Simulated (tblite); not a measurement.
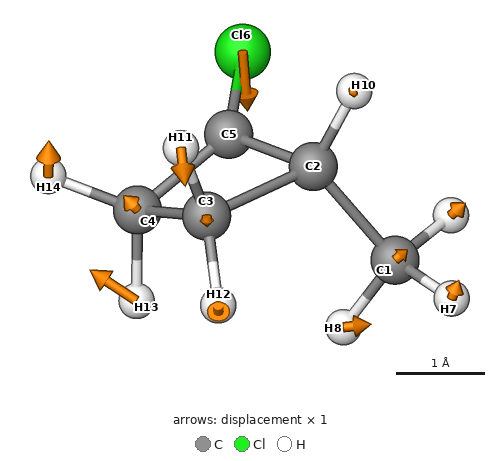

This is a relaxation of C5H8Cl (multiplicity 2). The starting structure is drawn; orange arrows show the displacements, at their true length. The two geometries are superimposed by the best rigid fit.

Style: ball-and-stick. Shown from a free direction.

The calculation used tblite 0.8.0, GFN2-xTB geometry optimisation, gas phase. 

Question: Describe the change and its energy.

Answer: The largest move after the best rigid fit is that of the Cl atom, 0.78 Å. Largest moves by element: Cl 0.78 Å, H 0.66 Å, C 0.26 Å. Among the contacts that change: C–Cl 1.640 → 1.698 Å, C–C 1.438 → 1.492 Å, C–C 1.460 → 1.497 Å, C–H 1.123 → 1.094 Å. Bond angles that change, for instance: C–C–H 106.7° → 115.0°, C–C–H 106.5° → 114.3°, C–C–H 116.3° → 108.7°. Over 56 geometry steps the energy falls by 0.475 eV.

Cost: the GFN2-xTB geometry optimisation behind this (14 atoms in its input) took 0.29 s on one thread of Arm Neoverse V1, with a peak memory of 0.18 GiB. The host was shared with other jobs, which can slow a run.
